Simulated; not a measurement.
# SrCaC4 (Ca on 50 % of the Sr sites, one arrangement): spectral function in the small cell's zone, part 2 of 4

Wanted: the spectral function A(k,E) of SrCaC4 (Ca on 50 % of the Sr sites, one arrangement) along the parent's path.

DFT, PBEsol, plane-wave PAW, default files, scalar-relativistic.

So far: Set-up; Relaxing the atoms.

The structure was built from a prototype and need not be the compound's stable phase.

### Step 3. Effective bands

The supercell folds the bands of 4 small cells together. Projecting each state on the small cell's wave vectors undoes that and gives the initial-state part of what angle-resolved photoemission maps, without matrix elements.

input.yaml reads:

```yaml
crystal:
  lattice:
    - [6.8205777678, 0.0, 0.0]
    - [0.0, -8.6306722932, 0.0]
    - [2.2363278701, 4.3153361466, -7.1942815194]
  atoms:
    - { symbol: Sr, position: [0.5, 0.4669267698, 0.25] }
    - { symbol: Sr, position: [0.5, 0.9669267698, 0.25] }
    - { symbol: Ca, position: [0.0, 0.7186252114, 0.25] }
    - { symbol: Ca, position: [0.0, 0.2186252114, 0.25] }
    - { symbol: Ca, position: [0.5, 0.0313747886, 0.75] }
    - { symbol: Ca, position: [0.5, 0.5313747886, 0.75] }
    - { symbol: Sr, position: [0.0, 0.2830732302, 0.75] }
    - { symbol: Sr, position: [0.0, 0.7830732302, 0.75] }
    - { symbol: C, position: [0.2590535643, 0.7948878165, 0.4350452125] }
    - { symbol: C, position: [0.2590535643, 0.2948878165, 0.4350452125] }
    - { symbol: C, position: [0.7888299167, 0.0428613874, 0.4461488396] }
    - { symbol: C, position: [0.7888299167, 0.5428613874, 0.4461488396] }
    - { symbol: C, position: [0.7409464357, 0.6098426039, 0.0649547875] }
    - { symbol: C, position: [0.7409464357, 0.1098426039, 0.0649547875] }
    - { symbol: C, position: [0.2111700833, 0.8467125478, 0.0538511604] }
    - { symbol: C, position: [0.2111700833, 0.3467125478, 0.0538511604] }
    - { symbol: C, position: [0.7111700833, 0.7071386126, 0.5538511604] }
    - { symbol: C, position: [0.7111700833, 0.2071386126, 0.5538511604] }
    - { symbol: C, position: [0.2409464357, 0.9551121835, 0.5649547875] }
    - { symbol: C, position: [0.2409464357, 0.4551121835, 0.5649547875] }
    - { symbol: C, position: [0.2888299167, 0.9032874522, 0.9461488396] }
    - { symbol: C, position: [0.2888299167, 0.4032874522, 0.9461488396] }
    - { symbol: C, position: [0.7590535643, 0.1401573961, 0.9350452125] }
    - { symbol: C, position: [0.7590535643, 0.6401573961, 0.9350452125] }
kpoints:
  mp_grid: { grid: [6, 4, 4] }
scf:
  occupations: { method: fermi_dirac, width: 0.05 }
  n_extra_bands: 25
hamiltonian:
  xc: pbesol
  pseudopotentials: { kind: paw }
output:
  forces: true
  stress: true
  efg: { contact_densities: true }
  dos:
    projected:
      site_lists:
        Sr1: [0, 1, 6, 7]
        Ca3: [2, 3, 4, 5]
        C9: [8, 9, 12, 13, 18, 19, 22, 23]
        C11: [10, 11, 14, 15, 16, 17, 20, 21]
    de: 0.05
    e_range: [-30, 12]
    method: { smearing: { sigma: 0.1, scheme: gaussian } }
  eigenstates:
    kpoints:
      - [0.0, 0.0, 0.0]
      - [0.0, -0.143898, 0.071949]
      - [0.0, -0.287796, 0.143898]
      - [0.0, -0.431694, 0.215847]
      - [0.0, 0.424408, 0.287796]
      - [0.0, 0.28051, 0.359745]
      # [... 32 more points ...]
      - [0.0, -0.330253, -0.3348735]
      - [0.0, -0.1651265, -0.41743675]
    e_range: [-9.0, 4.0]
    unfold: { supercell_matrix: [[1, 1, 0], [2, -2, 0], [-1, 1, -1]] }
```

The run is started by

```sh
dft run input.yaml --threads 8 --pin off --max-ram 12288MiB --backend cpu --events-out ev --progress --plain --runs-dir out
```

Numbers of over 12 decimals in the logs are rounded to 6 here.

The log of the run:

```text
[...]
Sr: output.efg is read without spin–orbit coupling, which moves field gradients at and beside such atoms by some per cent and up to a factor of two; PAW files take it under magnetization.noncollinear and magnetization.spin_orbit
[...]
Crystal: 24 atoms, lattice volume = 423.500 Å³
Basis set: ecut = 420 eV, 8289 PW (Γ), exchange–correlation on 96×120×120 points (8 copies of the dense FFT grid, shifted against one another)
Bands: 97, of which v1, the nominal top of the filled ones, is band 72 counted from 1 (71 counted from 0)
Symmetry: 8 space group operations
[...]
k-points: 34 of 96
[...]
SCF iter   1: F=—  HF=-25088.790535 eV  |F-HF|=—  |Δ(HF+E_count)|=         —  Δρ=5.73e-3  dr2=1.76e-1  ethr=1.77e-3  ⟨swp⟩=9.1  Hψ=17040  notcnv=0  defer=287
[...]
SCF iter   7: F=-25088.754932 eV  HF=-25088.754932 eV  |F-HF|=1.59e-8  |Δ(HF+E_count)|=   1.01e-7  Δρ=1.87e-6  dr2=1.38e-8  ethr=6.94e-11  ⟨swp⟩=17.0  Hψ=22399  notcnv=0
SCF 1 converged in 7 iterations: F = -25088.754932 eV  dr2 = 1.38e-8
[...]
NSCF: frozen V_eff on 40 k-points
SCF converged after 7 iterations
Free energy (F): -25088.754932 eV
[...]
Internal energy: -25088.754932 eV  (E = F + TS)
E sigma→0 (E₀):  -25088.754932 eV
Fermi energy:    5.416345 eV
[...]
--- Forces (eV/Å), atoms counted from 1 ---
  atom   1  Sr    -0.00000000    -0.00168581     0.00000000
  atom   2  Sr    -0.00000000    -0.00168581     0.00000000
  atom   3  Ca     0.00000000     0.00053454     0.00000000
  atom   4  Ca     0.00000000     0.00053454     0.00000000
  atom   5  Ca     0.00000000    -0.00053454     0.00000000
  atom   6  Ca     0.00000000    -0.00053454     0.00000000
  atom   7  Sr     0.00000000     0.00168581     0.00000000
  atom   8  Sr     0.00000000     0.00168581     0.00000000
  atom   9  C     -0.00248757     0.00506741     0.00560441
  atom  10  C     -0.00248757     0.00506741     0.00560441
  atom  11  C     -0.00090868    -0.00063348    -0.00034171
  atom  12  C     -0.00090868    -0.00063348    -0.00034171
  atom  13  C      0.00248757     0.00506741    -0.00560441
  atom  14  C      0.00248757     0.00506741    -0.00560441
  atom  15  C      0.00090868    -0.00063348     0.00034171
  atom  16  C      0.00090868    -0.00063348     0.00034171
  atom  17  C      0.00090868     0.00063348     0.00034171
  atom  18  C      0.00090868     0.00063348     0.00034171
  atom  19  C      0.00248757    -0.00506741    -0.00560441
  atom  20  C      0.00248757    -0.00506741    -0.00560441
  atom  21  C     -0.00090868     0.00063348    -0.00034171
  atom  22  C     -0.00090868     0.00063348    -0.00034171
  atom  23  C     -0.00248757    -0.00506741     0.00560441
  atom  24  C     -0.00248757    -0.00506741     0.00560441
  max |Σ_I F_I| component: 3.47e-18 eV/Å
--- Stress (GPa, compression-positive) ---
       -0.976380       0.000000      -0.896537
        0.000000      -2.025212       0.000000
       -0.896536       0.000000      -1.169327
  P = ⅓ Tr σ = -1.3903 GPa (-13.903 kbar)
--- PAW observables at the nuclei: V_zz in 10²¹ V/m², potentials from the cell's mean, atoms counted from 1 ---
  atom   1  Sr V_zz =    +2.150992   η = 0.5258   by run symmetry: allowed
            electrostatic potential = -5506.483548 V   contact ρ = 400382.263652 e/Å³
  atom   2  Sr V_zz =    +2.150992   η = 0.5258   by run symmetry: allowed
            electrostatic potential = -5506.483548 V   contact ρ = 400382.263652 e/Å³
  atom   3  Ca V_zz =    +0.956548   η = 0.7715   by run symmetry: allowed
            electrostatic potential = -2212.709759 V   contact ρ = 41138.198273 e/Å³
  atom   4  Ca V_zz =    +0.956548   η = 0.7715   by run symmetry: allowed
            electrostatic potential = -2212.709759 V   contact ρ = 41138.198273 e/Å³
  atom   5  Ca V_zz =    +0.956548   η = 0.7715   by run symmetry: allowed
            electrostatic potential = -2212.709759 V   contact ρ = 41138.198273 e/Å³
  atom   6  Ca V_zz =    +0.956548   η = 0.7715   by run symmetry: allowed
            electrostatic potential = -2212.709759 V   contact ρ = 41138.198273 e/Å³
  atom   7  Sr V_zz =    +2.150992   η = 0.5258   by run symmetry: allowed
            electrostatic potential = -5506.483548 V   contact ρ = 400382.263652 e/Å³
  atom   8  Sr V_zz =    +2.150992   η = 0.5258   by run symmetry: allowed
            electrostatic potential = -5506.483548 V   contact ρ = 400382.263652 e/Å³
  atom   9  C  V_zz =    -6.546570   η = 0.0096   by run symmetry: allowed
            electrostatic potential = -414.035866 V   contact ρ = 863.720949 e/Å³
  atom  10  C  V_zz =    -6.546570   η = 0.0096   by run symmetry: allowed
            electrostatic potential = -414.035866 V   contact ρ = 863.720949 e/Å³
  atom  11  C  V_zz =    -6.531029   η = 0.0385   by run symmetry: allowed
            electrostatic potential = -414.099851 V   contact ρ = 863.658295 e/Å³
  atom  12  C  V_zz =    -6.531029   η = 0.0385   by run symmetry: allowed
            electrostatic potential = -414.099851 V   contact ρ = 863.658295 e/Å³
  atom  13  C  V_zz =    -6.546570   η = 0.0096   by run symmetry: allowed
            electrostatic potential = -414.035866 V   contact ρ = 863.720949 e/Å³
  atom  14  C  V_zz =    -6.546570   η = 0.0096   by run symmetry: allowed
            electrostatic potential = -414.035866 V   contact ρ = 863.720949 e/Å³
  atom  15  C  V_zz =    -6.531029   η = 0.0385   by run symmetry: allowed
            electrostatic potential = -414.099851 V   contact ρ = 863.658295 e/Å³
  atom  16  C  V_zz =    -6.531029   η = 0.0385   by run symmetry: allowed
            electrostatic potential = -414.099851 V   contact ρ = 863.658295 e/Å³
  atom  17  C  V_zz =    -6.531029   η = 0.0385   by run symmetry: allowed
            electrostatic potential = -414.099851 V   contact ρ = 863.658295 e/Å³
  atom  18  C  V_zz =    -6.531029   η = 0.0385   by run symmetry: allowed
            electrostatic potential = -414.099851 V   contact ρ = 863.658295 e/Å³
  atom  19  C  V_zz =    -6.546570   η = 0.0096   by run symmetry: allowed
            electrostatic potential = -414.035866 V   contact ρ = 863.720949 e/Å³
  atom  20  C  V_zz =    -6.546570   η = 0.0096   by run symmetry: allowed
            electrostatic potential = -414.035866 V   contact ρ = 863.720949 e/Å³
  atom  21  C  V_zz =    -6.531029   η = 0.0385   by run symmetry: allowed
            electrostatic potential = -414.099851 V   contact ρ = 863.658295 e/Å³
  atom  22  C  V_zz =    -6.531029   η = 0.0385   by run symmetry: allowed
            electrostatic potential = -414.099851 V   contact ρ = 863.658295 e/Å³
  atom  23  C  V_zz =    -6.546570   η = 0.0096   by run symmetry: allowed
            electrostatic potential = -414.035866 V   contact ρ = 863.720949 e/Å³
  atom  24  C  V_zz =    -6.546570   η = 0.0096   by run symmetry: allowed
            electrostatic potential = -414.035866 V   contact ρ = 863.720949 e/Å³
--- Band table (eV; the first three rows and the last of 34) ---
  k-point 0: bands = [... 68 lower, 3.8392, 3.8953, 4.1720, 4.1720, 6.2995, 7.5112, 7.9842, 7.9842, ... 21 higher]
  k-point 1: bands = [... 68 lower, 3.9254, 4.0294, 4.0500, 4.3490, 6.6597, 7.6547, 8.0954, 8.2600, ... 21 higher]
  k-point 2: bands = [... 68 lower, 4.0146, 4.0146, 4.0356, 4.4375, 7.5684, 7.5684, 8.0917, 8.0917, ... 21 higher]
  k-point 33: bands = [... 68 lower, 3.9269, 4.0922, 4.0922, 4.1557, 7.2810, 7.7167, 8.1041, 8.1041, ... 21 higher]
```

Run time: 22 s. Hardware: 8 threads of Intel Xeon at 2.60GHz (Ice Lake), shared host; peak memory 2.7 GiB.

In the SCF lines HF is the Harris–Foulkes energy and dr2 the Hartree energy of the density residual, in eV; the loop may stop once dr2 is under the threshold and the program's other checks hold. Hψ counts applications of the Hamiltonian.

This step gave:

```yaml
pressure: -1.390 GPa
gap_on_the_k_mesh: 1.862 eV
zero_of_energy: valence-band maximum
share_of_occupied_states_in_no_projected_shell: 0.0136 of the occupied states in the window
```

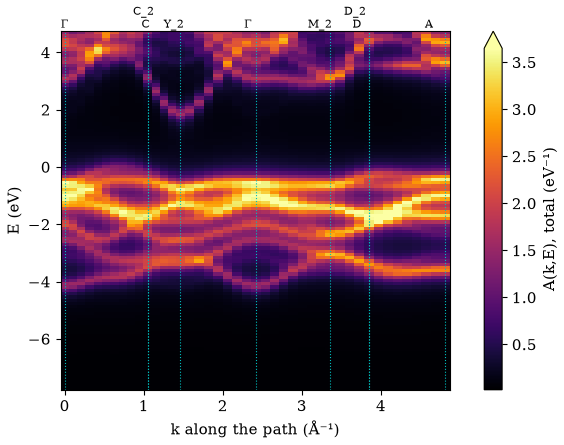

A(k,E), total over k along the path and E. Zero: valence-band maximum.

Peaks of A(k,E) at the labelled points: for each region the eleven nearest the zero at most, each over 6 % of that point's highest, and the highest may be left out; weight and spread sum the levels within three half widths or 0.3 eV, so near peaks share levels. Peaks of the spectral function, the first 40 of 58 rows:

```csv
point,weight on,E (eV),A (1/eV),weight near the peak,rms spread of levels (eV)
Γ,total,-4.14,1.554,0.922,0
Γ,total,-3.1,0.715,1.037,0.273
Γ,total,-2.54,1.634,1.963,0.38
Γ,total,-2,2.228,1.916,0.277
Γ,total,-1.02,3.851,4.904,0.303
Γ,total,-0.6,3.738,3.798,0.224
Γ,total,3.08,1.763,0.959,0
Γ,total,3.7,1.714,1.661,0.261
Γ,total,4.24,2.214,2.407,0.318
C,total,-3.48,2.111,2.081,0.23
C,total,-3.26,2.045,1.99,0.202
C,total,-2.32,2.054,2.703,0.28
C,total,-1.74,3.619,3.769,0.328
C,total,-0.5,2.745,2.044,0.172
C,total,3.12,1.502,0.891,0
C,total,4.02,0.909,0.531,0.085
C_2,total,-3.48,2.111,2.081,0.23
C_2,total,-3.26,2.045,1.99,0.202
C_2,total,-2.32,2.054,2.703,0.28
C_2,total,-1.74,3.619,3.769,0.328
C_2,total,-0.5,2.745,2.044,0.172
C_2,total,3.12,1.502,0.891,0
C_2,total,4.02,0.909,0.531,0.085
Y_2,total,-3.34,2.247,1.728,0.126
Y_2,total,-2.54,2.411,2.037,0.303
Y_2,total,-1.84,2.011,2.743,0.265
Y_2,total,-1.3,3.587,4.766,0.397
Y_2,total,-0.76,3.568,4.096,0.278
Y_2,total,1.86,1.604,0.971,0
Y_2,total,3.7,0.468,0.339,0.252
Y_2,total,4.48,0.725,1.258,0.274
M_2,total,-3.06,3.149,2.124,0.195
M_2,total,-2.32,3.091,1.675,0
M_2,total,-1.42,3.505,2.232,0.136
M_2,total,-0.64,3.333,2.111,0.113
M_2,total,3.14,2.909,2.017,0.174
M_2,total,4.38,0.784,1.45,0.249
D,total,-3.38,2.805,2.028,0.128
D,total,-1.98,3.529,3.754,0.189
D,total,-1.7,3.93,3.975,0.222
```

Edge weights, by row:

```csv
state (among the solved points),E (eV),k1,k2,k3,weight
valence top,0,0.75,0.25,0,0.5
valence top,0,0.25,0.75,0,0.5
conduction bottom,1.862,0.5,0.5,0,0.971
conduction bottom,1.862,0,0,0,0.029
```

The DOS has structure finer than the step of the table below, so its rows give means over 2 eV, whole bins alone (the curve runs from -21.4 to 6.25 eV). Peaks (eV: height): total -19.5: 109, -15.0: 88.8, -11.9: 44.2, -1.4: 35.8; C 2p -11.9: 10.4, -3.4: 10.6, -1.4: 33.7, -0.5: 24.8; C 2s -11.9: 30.4, -3.4: 9.45, -0.5: 5.47; Sr 5s -12.0: 0.774, -3.7: 0.637, -2.2: 1.11, -0.6: 0.767; Ca 4s -11.9: 0.540, -3.7: 1.05, -2.1: 0.506, -0.6: 0.820.

* holds the states left over by the projection beside any projected weight of its own, shared among the starred shells. The DOS by E, zero at the valence-band maximum; means over each step; 7 of 10 lines; values in states/eV/cell:

```csv
E (eV),total,C 2p,C 2s,Sr 5s,Ca 4s,Sr 5p,Sr 4d* = Ca 3d*
-20,12.0,0.117,0.0437,0.0129,0.00406,0,0
-18,0,0,0,0,0,0,0
-16,7.93,0.170,0.216,0.0153,0.0288,0,0
-14,4.07,0.0897,0.0432,0.00450,0.00537,0,0
-12,8.00,1.87,5.47,0.144,0.120,0.316,0.0193
-10,0,0,0,0,0,0,0
-8,0,0,0,0,0,0,0
-6,0,0,0,0,0,0,0
-4,7.27,3.50,3.06,0.196,0.306,0.0544,0.0588
-2,16.0,14.1,0.841,0.324,0.217,0.126,0.145
0,8.77,6.58,1.33,0.194,0.183,0.0431,0.211
2,1.10,0.661,0.00581,0.00175,9.2e-4,7.6e-4,0.212
4,10.7,6.47,0.0969,0.121,0.0885,0.0122,1.98
```

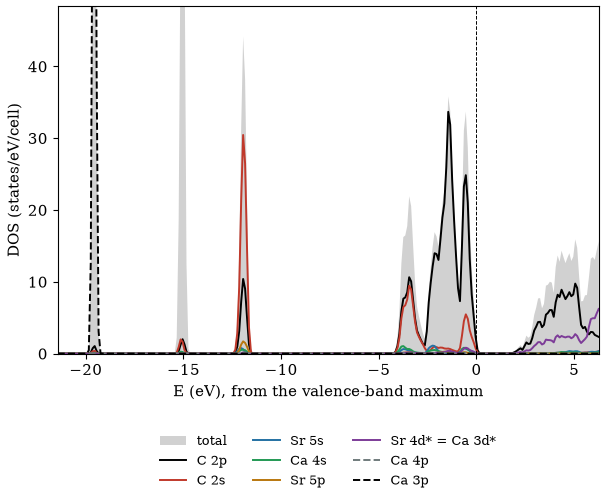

DOS, plotted against E. The peaks of deep states run off the scale.

Simulated valence spectra by photon energy, shown to 13 eV, since a deeper line would dwarf them at some energies; the 100 % can be that line's tail at the edge; this run's widths, added to any smearing of the DOS itself: Gaussian 0.2 eV, Lorentzian 0.2 eV. The intensity by binding energy, zero at the valence-band maximum; values in % of the maximum within 13 eV:

```csv
binding energy (eV),21.2 eV,100 eV,150 eV,1486.7 eV,5414.7 eV
0,16.0,12.5,10.2,6.39,6.55
2,56.2,33.1,23.8,9.81,12.8
4,13.7,17.4,16.0,14.5,16.5
6,0.446,0.497,0.464,0.633,0.807
8,0.180,0.329,0.343,0.726,0.992
10,0.0996,0.705,0.757,1.53,2.05
12,-,91.0,91.0,91.5,92.4
```

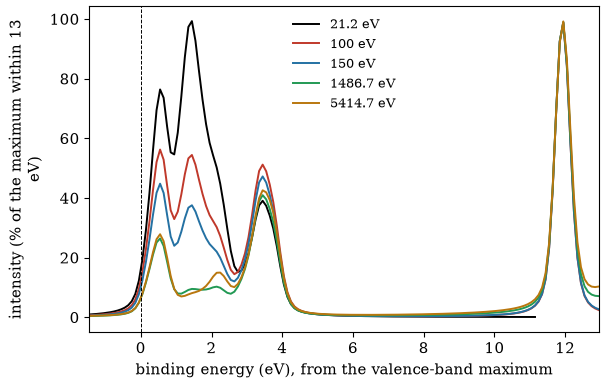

Intensity, plotted against binding energy.

Maxima picked by a test of local sharpness, so broad peaks and shoulders can be missing; peaks within 0.45 eV of a curve's cut are left out. Valence peaks, by row:

```csv
photon energy (eV),binding energy (eV),height (% of the maximum within 13 eV),main shell,its share (%)
21.2,3.421,39.11,C 2p,80.77
21.2,1.421,100,C 2p,97.17
21.2,0.5711,76.91,C 2p,90.53
100,19.57,240.1,Ca 3p,99.23
100,15.07,49.02,Sr 4p,85.78
100,11.92,100,C 2s,87.24
100,3.421,51.25,C 2s,66.44
100,1.421,54.74,C 2p,89.67
100,0.5711,56.33,C 2p,62.45
150,19.57,417.4,Ca 3p,99.61
150,15.07,98.71,Sr 4p,93.22
150,11.92,100,C 2s,91.12
150,3.421,47.28,C 2s,75.21
150,1.421,37.75,C 2p,84.7
150,0.5711,44.78,C 2p,51.16
1487,19.57,790.1,Ca 3p,99.71
1487,15.07,1152,Sr 4p,99.44
1487,11.92,100,C 2s,93.57
1487,3.471,40.94,C 2s,88.84
1487,2.121,10.25,C 2s,48.67
1487,0.5211,26.53,C 2s,72.22
5415,19.57,544.3,Ca 3p,99.38
5415,15.07,1956,Sr 4p,99.65
5415,11.92,100,C 2s,88.4
5415,3.471,42.73,C 2s,80.4
5415,2.221,15.12,Sr 5s,47.15
5415,0.5211,27.88,C 2s,64.93
```

The intensity has structure finer than the step of the table below, so its rows give means over 1 eV, whole bins alone (the curve runs from -21.4 to 1.45 eV). Peaks (eV: height): C K -11.9: 24.8, -3.4: 32.2, -1.4: 99.3, -0.5: 70.7; C K, E along x -1.3: 136; C K, E along y -11.9: 37.2, -3.4: 44.5, -1.4: 84.2, -0.5: 89.7; C K, E along z -11.9: 34.6, -3.4: 42.7, -1.4: 83.5, -0.5: 93.8.

Shapes are the site's partial DOS without matrix elements, which overweights lines from ligand s bands. Intensity against emission energy less the core level's binding energy, zero at the valence-band maximum; means over each step; values in % of the unpolarised maximum:

```csv
emission energy less the core level's binding energy (eV),C K,"C K, E along x","C K, E along y","C K, E along z"
-20,0.561,0.643,0.505,0.534
-19,0.323,0.294,0.342,0.332
-18,0.0240,0.0183,0.0271,0.0265
-17,0.0285,0.0199,0.0332,0.0322
-16,0.0906,0.0701,0.102,0.0999
-15,1.86,1.61,2.01,1.96
-14,0.108,0.0550,0.137,0.131
-13,0.342,0.0535,0.485,0.488
-12,13.0,1.36,19.5,18.0
-11,0.651,0.105,1.02,0.830
-10,0.0979,0.0421,0.130,0.121
-9,0.0748,0.0483,0.0896,0.0864
-8,0.0826,0.0628,0.0931,0.0919
-7,0.111,0.0884,0.122,0.122
-6,0.177,0.138,0.195,0.199
-5,0.413,0.265,0.466,0.507
-4,13.2,3.73,16.8,19.1
-3,19.3,9.64,25.7,22.4
-2,56.2,69.5,49.5,49.6
-1,70.5,82.7,62.5,66.4
0,21.3,6.38,30.2,27.2
```

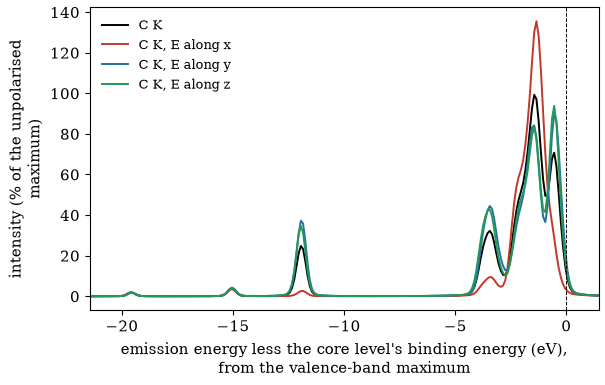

Intensity, plotted against emission energy less the core level's binding energy.

Sums over each group's atoms; left-over states aren't shared out by site. Site centres, by row:

```csv
group,element,shell,occupied states,centre of occupied part (eV),centre up to the window's top (eV)
Sr1,Sr,5s,1.779,-4.264,-2.103
Sr1,Sr,4p,22.84,-15.05,-15.05
Sr1,Sr,5p,1.079,-7.776,-7.42
Ca3,Ca,4s,1.728,-4.272,-2.789
Ca3,Ca,3p,23.64,-19.57,-19.57
Ca3,Ca,4p,0.3062,-4.356,-3.712
C9,C,2s,10.99,-7.711,-7.416
C9,C,2p,26.44,-2.697,-0.6441
C11,C,2s,11,-7.426,-7.212
C11,C,2p,26.41,-2.447,-0.6851
```

Window up to 6.3 eV. Shell moments, by row:

```csv
element,shell,occupied states an atom,centre of occupied part (eV),rms width of occupied part (eV),centre up to the window's top (eV),rms width up to the window's top (eV)
C,2s,1.374,-7.568,4.929,-7.314,5.192
C,2p,3.304,-2.572,3.266,-0.6641,4.205
Ca,4s,0.4319,-4.272,4.284,-2.789,5.2
Ca,3p,5.91,-19.57,0.08053,-19.57,0.08053
Ca,4p,0.07654,-4.356,4.504,-3.712,4.943
Sr,5s,0.4448,-4.264,4.543,-2.103,5.621
Sr,4p,5.71,-15.05,0.1099,-15.05,0.1099
Sr,5p,0.2698,-7.776,4.979,-7.42,5.316
Sr,4d*,0.217,-1.788,2.411,4.298,2.278
Ca,3d*,0.217,-1.788,2.411,4.298,2.278
```

Shapes are the site's partial DOS without matrix elements, which overweights lines from ligand s bands. Emission peaks, by row:

```csv
line,energy (eV),height (%)
C K,-11.92,25.11
C K,-3.471,32.23
C K,-1.421,100
C K,-0.5711,71.23
"C K, E along x",-3.421,9.574
"C K, E along x",-1.371,135.8
"C K, E along y",-11.92,37.95
"C K, E along y",-3.421,44.64
"C K, E along y",-1.471,84.94
"C K, E along y",-0.5211,90.66
"C K, E along z",-11.92,34.73
"C K, E along z",-3.471,43.01
"C K, E along z",-1.471,83.49
"C K, E along z",-0.5711,94.24
```

The spectra weight each projected shell by its atomic cross section (Dirac–Hartree–Slater) and angular factor, for unpolarised light with the analyser at 90° from the beam. Broadening, on top of any smearing of the DOS itself: a Gaussian of 0.2 eV and a Lorentzian of 0.2 eV plus 0 times the binding energy (full widths), Fermi edge at 20 K. Curves are cut 10 eV under the photon energy, above any shell that the free atom's threshold puts out of reach, or at the lower edge of the window: 11.2 eV at 21.2 eV, 21.5 eV at 100 eV, 21.5 eV at 150 eV, 21.5 eV at 1486.7 eV and 21.5 eV at 5414.7 eV. A star in tables and legends marks shells that hold the states left over by the projection (1.4 % of the filled ones), a stand-in for orbitals that the files don't project on. Dipole terms alone, which is rough above 3 keV; no background, satellites or final-state effects.

(Continued in part 3 of 4.)

[Logs are printed without paths, hosts, clocks, repeated set-up lines and the standing remarks that a program may print on its own settings, such as how far it seeks lower states.]

[Hosts, paths, dates, database ids (printed as entryN), source tags and the programs' standing remarks are cut or masked in the printed files.]

[Maps of the electrostatic potential energy from the program leave out the sawtooth potential of an applied field or a dipole correction, so their vacuum need not be flat; work functions include it.]
